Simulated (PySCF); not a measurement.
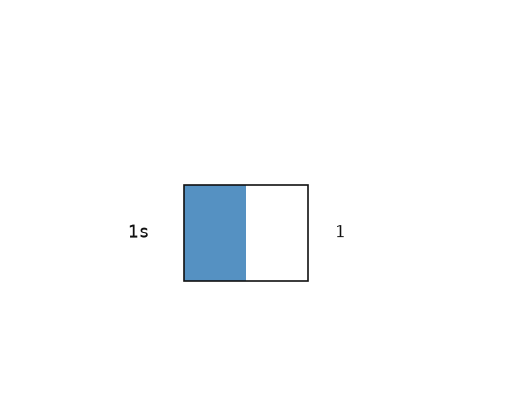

*The outer shells of the nominal configuration: a box for each of the 2l + 1 orbitals, shaded by the share of the shell that is filled, with the electron count at the right.*

Run report: He⁺, atomic calculation

System: He⁺, configuration 1s1, multiplicity 2.
Method: unrestricted r2SCAN, cc-pVTZ, non-relativistic, point nucleus (PySCF).

## Outcome

| quantity | value |
| --- | --- |
| outcome | converged |
| total energy | −1.999348 hartree |
| kinetic energy | 2.004547 hartree |
| ⟨S²⟩ | 0.750 |
| SCF iterations | 4 |
| hardware | 1 thread of Arm Neoverse V1, 23 GiB of memory available, shared host |

## What is odd here

The input is odd on purpose: angular grid far too coarse. The program ran to the end. The state is spherical (⟨L²⟩ = 0), so a coarse angular grid should matter little or not at all here.

## Input
```python
from pyscf import gto, scf, dft, mp, cc
import basis_set_exchange as bse
mol = gto.M(atom="He 0 0 0", charge=1, spin=1, symmetry="D2h",
            basis=gto.basis.parse(bse.get_basis("cc-pVTZ", elements=["He"], fmt="nwchem", header=False)))
mf = dft.UKS(mol, xc="R2SCAN")
mf.irrep_nelec = {'Ag': (1, 0)}
mf.kernel()
```

The script is an equivalent of what the driver set up; the driver started from orbitals of its own, so the log can be shorter than this script's would be, and it computed the properties (radii, ⟨L²⟩, response) afterwards. It also set what the script leaves out: ang = 14. It held the occupations shell by shell, which the script's counts by irreducible representation don't always enforce.

The run was one of a batch that the task file lists, launched with:
```bash
OMP_NUM_THREADS=1 python <driver script> TASK.json OUT
```

## Output (extracts)
```
damping factor = 0
level_shift factor = 0
DIIS = <class 'pyscf.scf.diis.CDIIS'>
diis_start_cycle = 1
diis_space = 10
diis_damp = 0
SCF conv_tol = 1e-09
SCF conv_tol_grad = None
number electrons alpha = 1  beta = 0
XC functionals = R2SCAN
    J. W. Furness, A. D. Kaplan, J. Ning, J. P. Perdew, and J. Sun.,  J. Phys. Chem. Lett. 11, 8208-8215 (2020)
    J. W. Furness, A. D. Kaplan, J. Ning, J. P. Perdew, and J. Sun.,  J. Phys. Chem. Lett. 11, 9248-9248 (2020)
    J. W. Furness, A. D. Kaplan, J. Ning, J. P. Perdew, and J. Sun.,  J. Phys. Chem. Lett. 11, 8208-8215 (2020)
    J. W. Furness, A. D. Kaplan, J. Ning, J. P. Perdew, and J. Sun.,  J. Phys. Chem. Lett. 11, 9248-9248 (2020)
cycle= 1 E= -1.9993471304163  delta_E= -0.000128  |g|= 0.00172  |ddm|= 0.0415
cycle= 2 E= -1.99934825178004  delta_E= -1.12e-06  |g|= 0.000157  |ddm|= 0.00384
cycle= 3 E= -1.99934826086292  delta_E= -9.08e-09  |g|= 2.64e-07  |ddm|= 0.000388
cycle= 4 E= -1.99934826086295  delta_E= -2.95e-14  |g|= 3.68e-10  |ddm|= 6.37e-07
converged SCF energy = -1.99934826086295  <S^2> = 0.75  2S+1 = 2
```

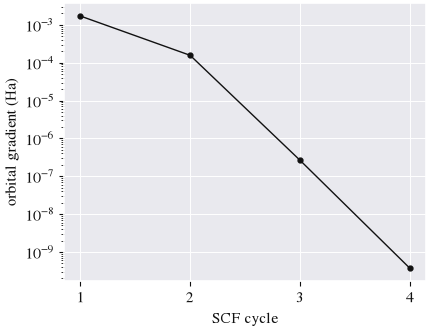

*Convergence: orbital gradient against the SCF cycle.*

The residual falls at every step. It goes from 0.0017 to 3.7×10⁻¹⁰ in 4 steps.

Cost: the PySCF run behind this needed 0.03 s of wall time on one thread of Arm Neoverse V1. The machine was shared, so the time is rough.
